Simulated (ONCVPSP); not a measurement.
## Pseudopotential generation for Co

Cobalt (Co, Z = 27), core [Ne], reference valence 3s2 3p6 3d7 4s2, valence charge 17. Level asked for: ONCV potential, PBE, scalar-relativistic, made with ONCVPSP 4.0.1.

Input:
```
# ATOM AND REFERENCE CONFIGURATION
# atsym  z   nc   nv     iexc    psfile
  Co 27.00    3    4        4      upf
#
#   n    l    f
    1    0    2.00
    2    0    2.00
    2    1    6.00
    3    0    2.00
    3    1    6.00
    3    2    7.00
    4    0    2.00
#
# PSEUDOPOTENTIAL AND OPTIMIZATION
# lmax
    2
#
#   l,   rc,      ep,       ncon, nbas, qcut
    0    1.45    0.00    3    6    7.40
    1    1.30    0.00    5    7   13.10
    2    1.15    0.00    4    9   16.30
#
# LOCAL POTENTIAL
# lloc, lpopt,  rc(5),   dvloc0
    4    2    0.85    0.00
#
# VANDERBILT-KLEINMAN-BYLANDER PROJECTORs
# l, nproj, debl
    0    2    0.90
    1    2    1.80
    2    3    2.80
#
# MODEL CORE CHARGE
# icmod, fcfact, rcfact
    0    0.00    0.00
#
# LOG DERIVATIVE ANALYSIS
# epsh1, epsh2, depsh
   -5.00    5.00    0.04
#
# OUTPUT GRID
# rlmax, drl
    6.00    0.01
#
# TEST CONFIGURATIONS
# ncnf
    4
# nvcnf
#   n    l    f
    4
    3    0    2.00
    3    1    6.00
    3    2    7.00
    4    0    1.00
#
    4
    3    0    2.00
    3    1    6.00
    3    2    7.00
    4    0    0.00
#
    4
    3    0    2.00
    3    1    6.00
    3    2    6.00
    4    0    0.00
#
    4
    3    0    1.00
    3    1    6.00
    3    2    7.00
    4    0    2.00
#
```

Run as:
```bash
oncvpsp.x < Co.dat > Co.out
```

Output (extracts):
```
ONCVPSP  (Optimized Norm-Conservinng Vanderbilt PSeudopotential)
scalar-relativistic version 4.0.1

ONCVPSP  (Optimized Norm-Conservinng Vanderbilt PSeudopotential)
scalar-relativistic version 4.0.1 03/01/2019

While it is not required under the terms of the GNU GPL, it is
suggested that you cite D. R. Hamann, Phys. Rev. B 88, 085117 (2013)
in any publication utilizing these pseudopotentials.

test_data: must have ncon+3 <= nbas <= ncon+5, l=   1
 for nproj=2
ERROR: test_data found   1 ERROR; stopping
```

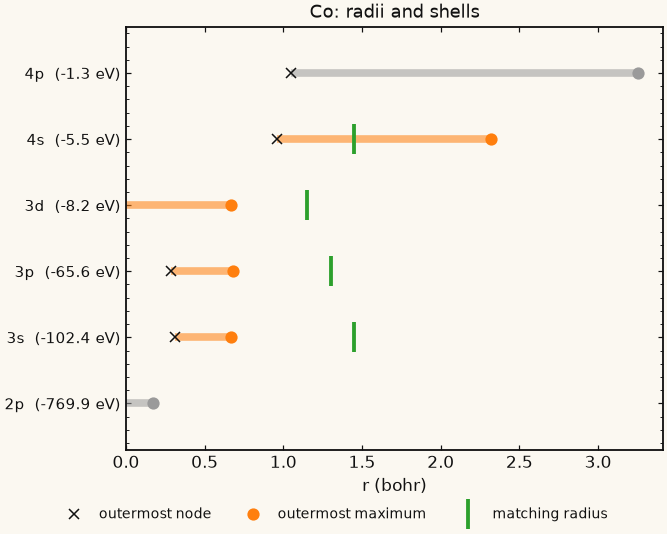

*Outer shells of the all-electron reference atom: each bar runs from the outermost node (or the nucleus) to the outermost maximum of u(r); the tick is the radius chosen for the pseudo-wave. Shells without a tick have no pseudo-wave of their own. Levels, nodes and maxima are from ld1.x, scalar-relativistic.*

- Radii against the shells: 3s: 1.45 bohr, outside the maximum; 3p: 1.30 bohr, outside the maximum; 3d: 1.15 bohr, outside the maximum; 4s: 1.45 bohr, between node and maximum.

Outcome:

```tsv
quantity	value
outcome	refused by the program
hardware	1 CPU thread, shared host
```

What went wrong:

The generator stopped with the message “test_data: must have ncon+3 <= nbas <= ncon+5, l= 1”. In words: the input breaks a rule of the program on the basis size: nbas must lie between ncon + 3 and ncon + 5.

Run time: the ONCVPSP run behind this lasted 0.01 s of wall time on one thread (processor not recorded).
